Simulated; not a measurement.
# Calculations on SiH5OCl

Part 1: Relaxation

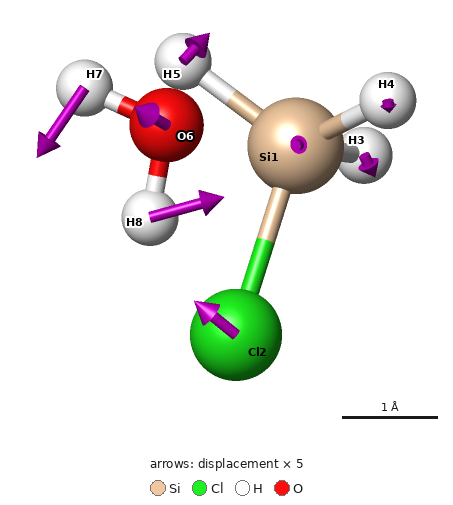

This is a relaxation of SiH₅OCl. The starting structure is drawn; purple arrows show the displacements, magnified 5 times. The two geometries are superimposed by the best rigid fit.

The picture is a ball-and-stick view, seen from a free direction.

The run was meant to prepare an end point of a later path (reaction) calculation, from a guessed geometry; whether the relaxed structure still is that end point isn't judged here.

Theory: RKS PBE/def2-SVP.

The input:
```yaml
crystal:
  periodic: [false, false, false]
  atoms:
    - { symbol: Si, position_ang: [0.297001, 0.040913, -0.033455] }
    - { symbol: Cl, position_ang: [0.379066, -0.072681, 2.083789] }
    - { symbol: H, position_ang: [1.743986, 0.031692, -0.450885] }
    - { symbol: H, position_ang: [-0.317662, 1.323669, -0.488969] }
    - { symbol: H, position_ang: [-0.342165, -1.189112, -0.594854] }
    - { symbol: O, position_ang: [-2.481309, 0.073193, 0.737032] }
    - { symbol: H, position_ang: [-2.781606, -0.836046, 0.545948] }
    - { symbol: H, position_ang: [-2.154311, -0.001328, 1.669094] }
basis:
  gaussian: { orbitals: def2-SVP }
hamiltonian:
  xc: pbe
relax:
  f_tol: 0.03
  max_steps: 50
```

Command:
```bash
dft run input.yaml --threads 1 --pin off --max-ram 2048MiB --backend cpu --events-out ev --progress --plain --runs-dir out
```

**Atoms of which element are displaced furthest, and by how much?**

Hydrogen: up to 0.18 Å, against 0.12 Å for chlorine.

**Describe the change and its energy.**

The largest move after the best rigid fit is that of H7, 0.18 Å. Largest moves by element: H 0.18 Å, Cl 0.12 Å, O 0.11 Å, Si 0.04 Å. Among the contacts that change: Si1–Cl2 2.122 → 2.106 Å, O6–H8 0.991 → 0.979 Å. Over 4 accepted moves (7 points after the start) the energy falls by 0.019 eV. The largest force component goes from 0.54 to 0.014 eV/Å. The line search rejected the trial steps at points 1, 2, 4 of the run, counted from 0. Cost: 17 s on 1 thread of Arm Neoverse V1, on a shared host, peak memory 0.13 GiB.

Limits of the set-up: the start holds two separate molecules, 2.6 Å apart at their closest, whose relative position is a soft coordinate and is computed without a dispersion correction.

Part 2: Relaxation

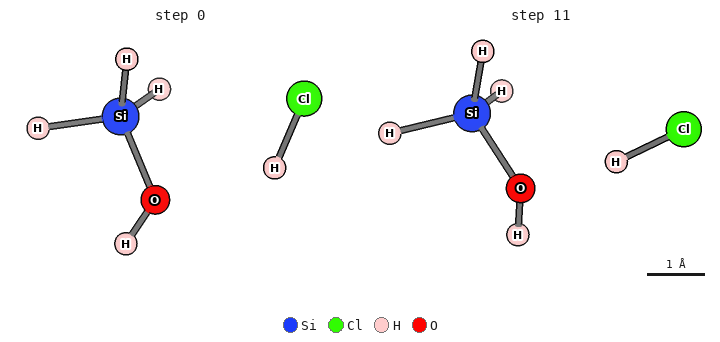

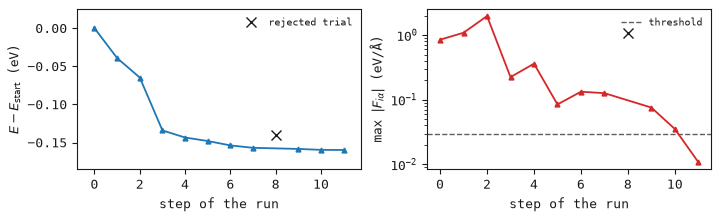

First and last geometry of a relaxation of SiH$_{5}$OCl, with the history of the run. Style: ball-and-stick. Shown at a tilt.

The run was meant to prepare an end point of a later path (reaction) calculation, from a guessed geometry; whether the relaxed structure still is that end point isn't judged here.

Level of theory: RKS PBE/def2-SVP. (no spin polarisation; force threshold 0.03 eV/Å; at most 50 steps)

**Read the history and describe the run.**

It converged. After 10 accepted moves (11 points after the start) the energy has fallen by 0.160 eV. The largest force component goes from 0.85 to 0.011 eV/Å. The line search rejected the trial step at point 8 of the run, counted from 0. The Cl atom moves most after the best rigid fit: 0.67 Å. By element the largest moves are Cl 0.67 Å, H 0.62 Å, O 0.23 Å, Si 0.16 Å. Near-neighbour distances that change, for instance: O–Si 1.689 → 1.707 Å, Cl–H 1.341 → 1.324 Å, H–Si 1.512 → 1.505 Å. Bond angles that change, for instance: H–Si–O 109.3° → 104.9°, H–Si–O 107.6° → 109.8°. Among other motions, groups turn about O–Si by about 40°.

| step | E − E(0), eV | largest force component, eV/Å | note |
| --- | --- | --- | --- |
| 0 | 0.0000 | 0.8502 |  |
| 1 | -0.0391 | 1.0892 |  |
| 2 | -0.0647 | 1.9736 |  |
| 3 | -0.1340 | 0.2242 |  |
| 4 | -0.1434 | 0.3619 |  |
| 5 | -0.1480 | 0.0847 |  |
| 6 | -0.1537 | 0.1333 |  |
| 7 | -0.1569 | 0.1266 |  |
| 8 | -0.1400 | 1.0672 | rejected |
| 9 | -0.1583 | 0.0757 |  |
| 10 | -0.1595 | 0.0353 |  |
| 11 | -0.1597 | 0.0108 |  |

Limits of the set-up: the start holds two separate molecules, 2.2 Å apart at their closest, whose relative position is a soft coordinate and is computed without a dispersion correction.

Part 3: Path

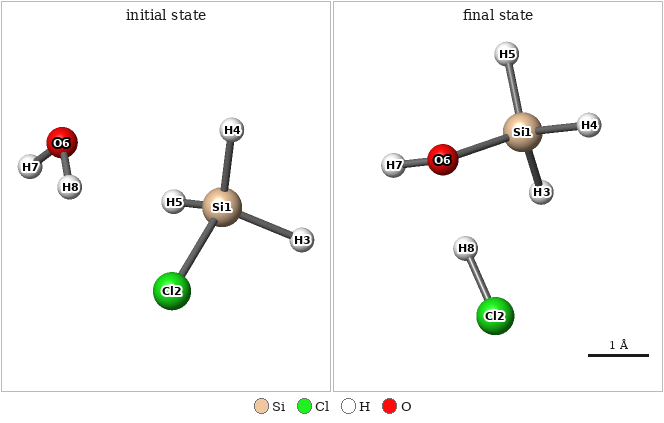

The two relaxed end points of a path for SiH$_{5}$OCl, made up at the start of SiH$_{3}$Cl and H2O. A ball-and-stick model, seen from a free direction.

All numbers below come from RKS PBE/def2-SVP.

Run with 5 movable images; climbing image; force threshold 0.05 eV/Å; iteration limit 60.

Start:
```xyz
8

Si    0.3304    0.0372   -0.0521
Cl    0.2973   -0.1474    2.0457
H     1.7878    0.0474   -0.4190
H    -0.3000    1.3260   -0.4669
H    -0.3084   -1.1649   -0.6755
O    -2.5860    0.0470    0.7373
H    -2.7626   -0.9123    0.7071
H    -2.1156    0.1374    1.5910
```

End:
```xyz
8

Si   -0.3021   -0.0821   -0.5204
Cl   -0.7090    0.7529    3.2330
H     0.9164   -0.8286   -0.0529
H    -0.0780    1.3951   -0.4779
H    -0.6365   -0.5274   -1.9182
O    -1.6374   -0.3544    0.5078
H    -1.9356   -1.2804    0.5693
H    -1.2748    0.2951    2.1271
```

### Predict the minimum-energy path and its barrier.

The energy climbs by 0.77 eV to image 3 and then falls by 0.73 eV, so the end point sits at +0.04 eV. Breaking: O6–H8 (0.98 → 1.04 at the top → 1.78 Å), Si1–Cl2 (2.11 → 2.45 at the top → 3.87 Å). Forming: Cl2–H8 (2.47 → 1.87 at the top → 1.32 Å), Si1–O6 (3.02 → 1.94 at the top → 1.71 Å). The band converged in 15 iterations. The largest component of the band force went from 3.7 to 0.043 eV/Å. The climbing image converged on the top of the path. Its vibrational analysis gives one imaginary mode (188i cm⁻¹), as a transition state must have.

Energies of the converged images:

```csv
image,path (Å),E (eV)
0,0.00,0.000
1,0.79,0.122
2,1.57,0.570
3,2.36,0.767
4,2.98,0.430
5,3.59,0.067
6,4.21,0.037
```

The geometry at the top of the path:

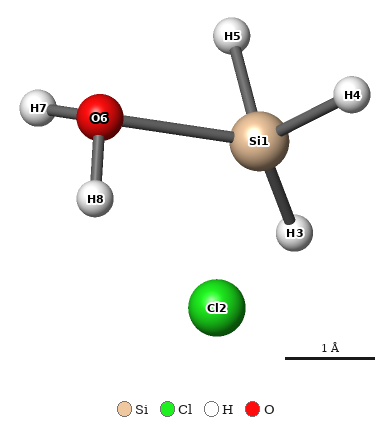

Limits of the set-up: the start holds two separate molecules, 2.5 Å apart at their closest, whose relative position is a soft coordinate and is computed without a dispersion correction.
